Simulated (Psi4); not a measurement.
**C3H5 (SMILES [CH2]C=C): UHF/def2-SVP (density fitting with cc-pvdz-jkfit, sweep point 2)**

What is the vertical electron affinity of C3H5 at UHF/def2-SVP (density fitting with cc-pvdz-jkfit, sweep point 2)? The job is set up through a Python script.

The results are computed with Psi4 1.11.

### Step 1. The system as given

C3H5 has 8 atoms, charge 0, and is taken as a doublet. SMILES: `[CH2]C=C`. The coordinates come from a PBE0-D4/def2-TZVP relaxation.

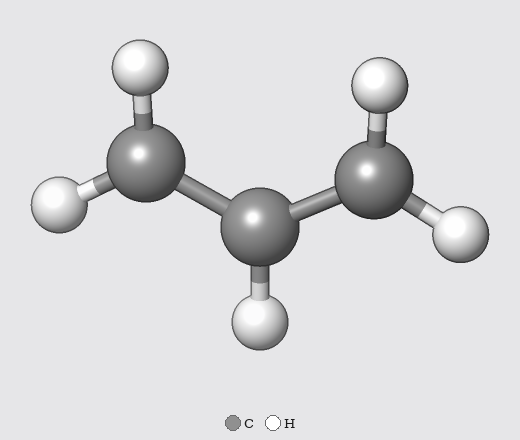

Viewed from a chosen angle; carbon grey, hydrogen white.

### Step 2. A single-point energy at UHF/def2-SVP (density fitting with cc-pvdz-jkfit, sweep point 2)

File c3h5.py:

```python
import psi4

psi4.set_memory('1600 MB')
psi4.set_num_threads(1)
psi4.set_output_file('run.log', False)

m = psi4.geometry("""
0 2
C     -0.457100     0.959200    -0.623300
C      0.342900     0.233000     0.231900
C      0.220600    -1.119900     0.463300
H     -1.255800     0.480900    -1.179400
H     -0.314100     2.022300    -0.765500
H      1.128300     0.766400     0.762900
H     -0.544000    -1.703500    -0.037600
H      0.879200    -1.638400     1.147600
symmetry c1
""")

psi4.set_options({
    'basis': 'def2-SVP',
    'reference': 'uhf',
    'puream': True,
    'scf_type': 'df',
    'df_basis_scf': 'cc-pvdz-jkfit',
    'maxiter': 150,
})

e_tot, wfn = psi4.energy('hf', molecule=m, return_wfn=True)
print('E =', round(e_tot, 9))
for k, v in sorted(psi4.core.scalar_variables().items()):
    print(f'{k:45s} {v:18.10f}')
```

Command:

```bash
$ python c3h5.py
```

run.log, shortened:

```text
[...]
  Running in c1 symmetry.
[...]
  Nuclear repulsion =   65.147597173527217
[...]
   @DF-UHF iter   2:  -116.36640480722846   -6.78878e-02   1.81778e-03 DIIS/ADIIS
[...]
   @DF-UHF iter  10:  -116.38562728437236   -1.85937e-08   4.58516e-07 DIIS
[...]
   @S^2 Observed:                9.539972720E-01
[...]
  @DF-UHF Final Energy:  -116.38562728437236
   => Energetics <=
    Nuclear Repulsion Energy =             65.1475971735272168
    One-Electron Energy =                -284.4925918057440413
    Two-Electron Energy =                 102.9593673478444487
    Total Energy =                       -116.3856272843723616
  UHF NO Occupations:
  HONO-2 :   10  A 1.9977673
  HONO-1 :   11  A 1.9005397
[...]
 Multipole Moments:
 ------------------------------------------------------------------------------------
     Multipole            Electronic (a.u.)      Nuclear  (a.u.)        Total (a.u.)
 ------------------------------------------------------------------------------------
 L = 1.  Multiply by 2.5417464519 to convert [e a0] to [Debye]
 Dipole X            :          0.2424636           -0.2333307            0.0091328
 Dipole Y            :          0.1647643           -0.1585508            0.0062134
 Dipole Z            :          0.1639519           -0.1577559            0.0061960
 Magnitude           :                                                    0.0126651
[...]
```

On the terminal:

```text
E = -116.385627284
CURRENT ENERGY                                   -116.3856272844
CURRENT REFERENCE ENERGY                         -116.3856272844
DD SOLVATION ENERGY                                 0.0000000000
HF KINETIC ENERGY                                 115.8362423435
HF POTENTIAL ENERGY                              -232.2218696278
HF TOTAL ENERGY                                  -116.3856272844
HF VIRIAL RATIO                                     2.0047427725
NUCLEAR REPULSION ENERGY                           65.1475971735
ONE-ELECTRON ENERGY                              -284.4925918057
PCM POLARIZATION ENERGY                             0.0000000000
PE ENERGY                                           0.0000000000
SCF ITERATION ENERGY                             -116.3856272844
SCF ITERATIONS                                     10.0000000000
SCF TOTAL ENERGY                                 -116.3856272844
TWO-ELECTRON ENERGY                               102.9593673478
```

Run time: 1.7 s. Hardware: 1 thread of AMD EPYC 9R45 (Zen 5), shared host; peak memory 0.19 GiB.

### Step 3. The singlet anion at the same level

File run.py:

```python
import psi4

psi4.set_memory(1600000000)
psi4.set_num_threads(1)
psi4.core.set_output_file('output.dat', False)

molecule = psi4.geometry("""
-1 1
C     -0.457100     0.959200    -0.623300
C      0.342900     0.233000     0.231900
C      0.220600    -1.119900     0.463300
H     -1.255800     0.480900    -1.179400
H     -0.314100     2.022300    -0.765500
H      1.128300     0.766400     0.762900
H     -0.544000    -1.703500    -0.037600
H      0.879200    -1.638400     1.147600
units angstrom
symmetry c1
""")

psi4.set_options({
    'basis': 'def2-SVP',
    'reference': 'rhf',
    'puream': True,
    'scf_type': 'df',
    'df_basis_scf': 'cc-pvdz-jkfit',
})

energy_value, wavefunction = psi4.energy('hf', molecule=molecule, return_wfn=True)
print('E =', round(energy_value, 9))
```

Command:

```bash
$ python run.py
```

output.dat, shortened:

```text
[...]
  Running in c1 symmetry.
[...]
  Nuclear repulsion =   65.147597173527217
[...]
  Multiplicity = 1
[...]
  Nalpha       = 12
  Nbeta        = 12
[...]
    Number of basis functions: 67
[...]
   @DF-RHF iter   1:  -116.15016170110478   -5.72295e-01   7.68486e-03 DIIS/ADIIS
[...]
   @DF-RHF iter   8:  -116.32081410285473   -4.40633e-08   4.07514e-07 DIIS
[...]
    Orbital Energies [Eh]
    ---------------------
    Doubly Occupied:
       1A    -11.010000     2A    -10.941612     3A    -10.941581
       4A     -0.799192     5A     -0.639560     6A     -0.501529
       7A     -0.393599     8A     -0.338435     9A     -0.277069
      10A     -0.262671    11A     -0.184053    12A      0.006571
[...]
  @DF-RHF Final Energy:  -116.32081410285473
   => Energetics <=
    Nuclear Repulsion Energy =             65.1475971735272168
    One-Electron Energy =                -290.3713511992973508
    Two-Electron Energy =                 108.9029399229153938
    Total Energy =                       -116.3208141028547260
[...]
 Multipole Moments:
 ------------------------------------------------------------------------------------
     Multipole            Electronic (a.u.)      Nuclear  (a.u.)        Total (a.u.)
 ------------------------------------------------------------------------------------
 L = 1.  Multiply by 2.5417464519 to convert [e a0] to [Debye]
 Dipole X            :          0.5275090           -0.2333307            0.2941783
 Dipole Y            :          0.3585796           -0.1585508            0.2000287
 Dipole Z            :          0.3567779           -0.1577559            0.1990220
 Magnitude           :                                                    0.4076299
[...]
```

The script printed:

```text
E = -116.320814103
```

It took 1.5 s on 1 thread of AMD EPYC 9R45 (Zen 5), shared host; peak memory 0.19 GiB.

### Step 4. Outcome

At UHF/def2-SVP (density fitting with cc-pvdz-jkfit, sweep point 2):

| quantity | value |
| --- | --- |
| doublet C3H5: total energy | -116.38563 Eh |
| doublet C3H5: dipole moment | 0.03 D |
| doublet C3H5: HOMO energy (highest over α and β) | -9.16 eV |
| doublet C3H5: LUMO energy (lowest over α and β) | 3.11 eV |
| doublet C3H5: ⟨S²⟩ | 0.954 |
| singlet anion: total energy | -116.32081 Eh |
| singlet anion: HOMO energy | 0.18 eV |
| singlet anion: LUMO energy | 10.70 eV |
| singlet anion: HOMO–LUMO gap | 10.52 eV |
| vertical electron affinity (to the singlet anion) | -1.764 eV |

What this shows: The anion lies 1.76 eV (170 kJ/mol) above the neutral: the electron isn't bound at this level, and such a value depends on the basis. Without diffuse functions anions come out too high. Hartree–Fock misses the correlation that binds many anions. ⟨S²⟩ (doublet C3H5) is 0.95 where a pure doublet has 0.75: the reference is spin-contaminated. The HOMO of this anion lies above zero, so its frontier levels hang on the basis. The HOMO (singlet anion) lies at positive energy, 0.18 eV: the electron is unbound at this level or held by a compact basis; values depend on the basis.
